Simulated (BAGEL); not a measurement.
# B3LYP/6-31G(d) (density fitting with qzvpp-jkfit, spherical functions) run of C2H6O2 (ethane-1,1-diol)

What is the energy change on altering one bond length of C2H6O2 (ethane-1,1-diol) at B3LYP/6-31G* (density fitting with qzvpp-jkfit, spherical functions)? 

The results are computed with BAGEL 1.2.2.

4 further runs of the same task are left out: 3 that didn't finish, 1 set aside as unsound or not needed. Runs told in other sessions of the task aren't counted.

## (1) The system as given

C2H6O2: 10 atoms, total charge 0, spin state singlet. As SMILES, `CC(O)O`. The coordinates come from a PBE0-D4/def2-TZVP relaxation. This is one conformer, not always the lowest.

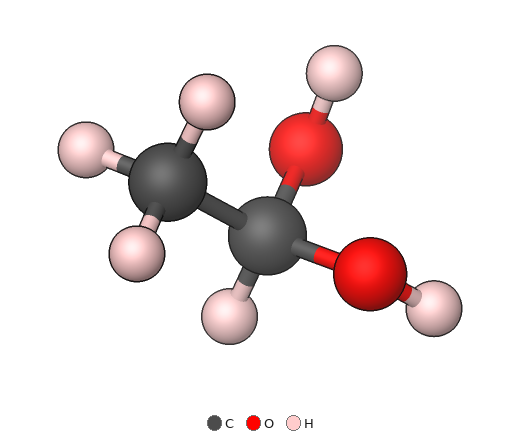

Viewed from a chosen angle; carbon dark grey, oxygen red, hydrogen pink.

## (2) A single-point energy at B3LYP/6-31G(d) (density fitting with qzvpp-jkfit, spherical functions)

The input, dft.json:

```json
{ "bagel" : [

{
  "title" : "molecule",
  "basis" : "6-31gs.json",
  "df_basis" : "qzvpp-jkfit",
  "angstrom" : true,
  "geometry" : [
    { "atom" : "C", "xyz" : [   -0.477000,    0.980100,   -0.151400 ] },
    { "atom" : "C", "xyz" : [   -0.101200,   -0.477300,   -0.059500 ] },
    { "atom" : "O", "xyz" : [    0.155000,   -0.755600,    1.291500 ] },
    { "atom" : "O", "xyz" : [    0.997500,   -0.807800,   -0.865500 ] },
    { "atom" : "H", "xyz" : [   -0.674600,    1.250100,   -1.189100 ] },
    { "atom" : "H", "xyz" : [   -1.364700,    1.185600,    0.448200 ] },
    { "atom" : "H", "xyz" : [    0.341100,    1.597900,    0.230000 ] },
    { "atom" : "H", "xyz" : [   -0.911500,   -1.113000,   -0.438100 ] },
    { "atom" : "H", "xyz" : [    0.393800,   -1.685300,    1.355000 ] },
    { "atom" : "H", "xyz" : [    1.724700,   -0.225900,   -0.618500 ] }
  ]
},
{
  "title" : "ks",
  "xc_func" : "b3lyp"
},
{
  "title" : "print",
  "file" : "orbitals.molden",
  "orbitals" : true
}

]}
```

The basis set 6-31G* is read from a file made from the Basis Set Exchange's data (not shown).

Command:

```bash
$ BAGEL_NUM_THREADS=1 BAGEL dft.json > dft.out
```

Log:

```text
* using 1 threads per process

  ===============================================================
  ===============================================================

  *** Geometry ***

  { "atom" : "C", "xyz" : [     -0.901399,      1.852121,     -0.286105 ] },
  { "atom" : "C", "xyz" : [     -0.191240,     -0.901966,     -0.112439 ] },
  { "atom" : "O", "xyz" : [      0.292908,     -1.427877,      2.440581 ] },
  { "atom" : "O", "xyz" : [      1.885002,     -1.526521,     -1.635558 ] },
  { "atom" : "H", "xyz" : [     -1.274809,      2.362347,     -2.247073 ] },
  { "atom" : "H", "xyz" : [     -2.578909,      2.240459,      0.846975 ] },
  { "atom" : "H", "xyz" : [      0.644586,      3.019593,      0.434637 ] },
  { "atom" : "H", "xyz" : [     -1.722485,     -2.103265,     -0.827889 ] },
  { "atom" : "H", "xyz" : [      0.744174,     -3.184755,      2.560579 ] },
  { "atom" : "H", "xyz" : [      3.259211,     -0.426889,     -1.168796 ] },

  Number of auxiliary basis functions:      412

  Since a DF basis is specified, we compute 2- and 3-index integrals:
    o Being stored without compression. Storage requirement is 0.015 GB

  Number of basis functions:       68
  Number of electrons      :       34

    * METHOD: MOLECULE                             0.13

  *** Kohn-Sham DFT ***

    * Removing 19729 points whose weight is below 1.00e-10
    * Grid points: 129331

  === Nuclear Repulsion ===
   136.2675452299

       - DIIS with orbital gradients will be used.

  === KS iteration (b3lyp / 6-31gs.json) ===
      0       -198.52594038          0.15243523           0.24
      1       -143.57069082          0.20738984           0.23
      2       -192.68810762          0.19021747           0.23
      3       -218.62524135          0.10662758           0.23
      4       -229.09975139          0.05568164           0.22
      5       -229.98630823          0.02905886           0.23
      6       -230.22329388          0.00979800           0.23
      7       -230.24977929          0.00376472           0.23
      8       -230.25428426          0.00074059           0.23
      9       -230.25444908          0.00011665           0.23
     10       -230.25445304          0.00003745           0.22
     11       -230.25445344          0.00001120           0.23
     12       -230.25445347          0.00000412           0.23
     13       -230.25445347          0.00000102           0.23
     14       -230.25445347          0.00000069           0.23
     15       -230.25445347          0.00000009           0.23
     16       -230.25445347          0.00000003           0.23
     17       -230.25445347          0.00000002           0.22
     18       -230.25445347          0.00000000           0.23
    * SCF iteration converged.

    * Permanent dipole moment:
           (   -0.090490,    -0.050011,    -0.014618) a.u.

    * METHOD: KS                                   4.88

    * METHOD: PRINT                                0.01

  ===============================================================
```

Wall time 5.4 s (1 thread of Arm Neoverse V2, shared host); peak memory 0.41 GiB.

## (3) The distorted shape at the same level

The input, calc.json:

```json
{ "bagel": [

{
  "title": "molecule",
  "basis": "6-31gs.json",
  "df_basis": "qzvpp-jkfit",
  "angstrom": true,
  "geometry": [
    { "atom": "C", "xyz": [      -0.840577,       0.689169,      -0.274892 ] },
    { "atom": "C", "xyz": [      -0.464777,      -0.768231,      -0.182992 ] },
    { "atom": "O", "xyz": [      -0.208577,      -1.046531,       1.168008 ] },
    { "atom": "O", "xyz": [       0.633923,      -1.098731,      -0.988992 ] },
    { "atom": "H", "xyz": [      -1.038177,       0.959169,      -1.312592 ] },
    { "atom": "H", "xyz": [      -1.728277,       0.894669,       0.324708 ] },
    { "atom": "H", "xyz": [      -0.022477,       1.306969,       0.106508 ] },
    { "atom": "H", "xyz": [      -1.275077,      -1.403931,      -0.561592 ] },
    { "atom": "H", "xyz": [       0.030223,      -1.976231,       1.231508 ] },
    { "atom": "H", "xyz": [       1.724700,      -0.225900,      -0.618500 ] }
  ]
},

{ "title": "ks", "xc_func": "b3lyp" },

{ "title": "print", "file": "orbitals.molden", "orbitals": true }

]}
```

The basis set 6-31G* is read from a file made from the Basis Set Exchange's data (not shown).

Command:

```bash
$ BAGEL_NUM_THREADS=1 BAGEL calc.json > calc.out
```

Log:

```text
* using 1 threads per process

  ===============================================================
  ===============================================================

  *** Geometry ***

  { "atom" : "C", "xyz" : [     -1.588460,      1.302341,     -0.519471 ] },
  { "atom" : "C", "xyz" : [     -0.878301,     -1.451746,     -0.345805 ] },
  { "atom" : "O", "xyz" : [     -0.394153,     -1.977657,      2.207215 ] },
  { "atom" : "O", "xyz" : [      1.197941,     -2.076301,     -1.868924 ] },
  { "atom" : "H", "xyz" : [     -1.961870,      1.812567,     -2.480439 ] },
  { "atom" : "H", "xyz" : [     -3.265970,      1.690679,      0.613609 ] },
  { "atom" : "H", "xyz" : [     -0.042475,      2.469813,      0.201271 ] },
  { "atom" : "H", "xyz" : [     -2.409546,     -2.653045,     -1.061255 ] },
  { "atom" : "H", "xyz" : [      0.057113,     -3.734535,      2.327213 ] },
  { "atom" : "H", "xyz" : [      3.259211,     -0.426889,     -1.168796 ] },

  Number of auxiliary basis functions:      412

  Since a DF basis is specified, we compute 2- and 3-index integrals:
    o Being stored without compression. Storage requirement is 0.015 GB

  Number of basis functions:       68
  Number of electrons      :       34

    * METHOD: MOLECULE                             0.13

  *** Kohn-Sham DFT ***

    * Removing 19202 points whose weight is below 1.00e-10
    * Grid points: 129858

  === Nuclear Repulsion ===
   134.2490353996

       - DIIS with orbital gradients will be used.

  === KS iteration (b3lyp / 6-31gs.json) ===
      0       -198.05076030          0.14829847           0.23
      1       -151.34617155          0.18674646           0.23
      2       -192.65808046          0.18967303           0.23
      3       -216.26413418          0.12245275           0.23
      4       -225.40837007          0.09048510           0.23
      5       -228.86732749          0.06146988           0.22
      6       -223.97631366          0.09342482           0.23
      7       -223.19926808          0.10969003           0.23
      8       -229.87673185          0.02920085           0.23
      9       -230.12037562          0.01387051           0.23
     10       -230.17609771          0.00216016           0.23
     11       -230.17753899          0.00083868           0.22
     12       -230.17774127          0.00026072           0.22
     13       -230.17776351          0.00003500           0.23
     14       -230.17776387          0.00001508           0.23
     15       -230.17776395          0.00000392           0.23
     16       -230.17776395          0.00000185           0.23
     17       -230.17776395          0.00000049           0.23
     18       -230.17776395          0.00000037           0.23
     19       -230.17776395          0.00000008           0.22
     20       -230.17776395          0.00000004           0.22
     21       -230.17776395          0.00000002           0.23
     22       -230.17776395          0.00000001           0.23
    * SCF iteration converged.

    * Permanent dipole moment:
           (   -0.019711,    -0.047420,    -0.042878) a.u.

    * METHOD: KS                                   5.78

    * METHOD: PRINT                                0.01

  ===============================================================
```

It took 6.3 s on 1 thread of Arm Neoverse V2, shared host; peak memory 0.41 GiB.

## (4) Summary of results

At B3LYP/6-31G* (density fitting with qzvpp-jkfit, spherical functions):

| quantity | value |
| --- | --- |
| first shape: total energy | -230.25445 Eh |
| first shape: dipole moment | 0.27 D |
| first shape: HOMO energy | -7.40 eV |
| first shape: LUMO energy | 2.17 eV |
| first shape: HOMO–LUMO gap | 9.57 eV |
| distorted shape: total energy | -230.17776 Eh |
| distorted shape: dipole moment | 0.17 D |
| distorted shape: HOMO energy | -7.28 eV |
| distorted shape: LUMO energy | -1.57 eV |
| distorted shape: HOMO–LUMO gap | 5.71 eV |
| energy change with the O4–H10 bond stretched from 0.964 to 1.445 Å | 2.087 eV |

What this shows: With the O4–H10 bond stretched from 0.964 to 1.445 Å the energy rises by 2.09 eV (201 kJ/mol). The first shape isn't relaxed at this level, so the change isn't measured from a minimum.
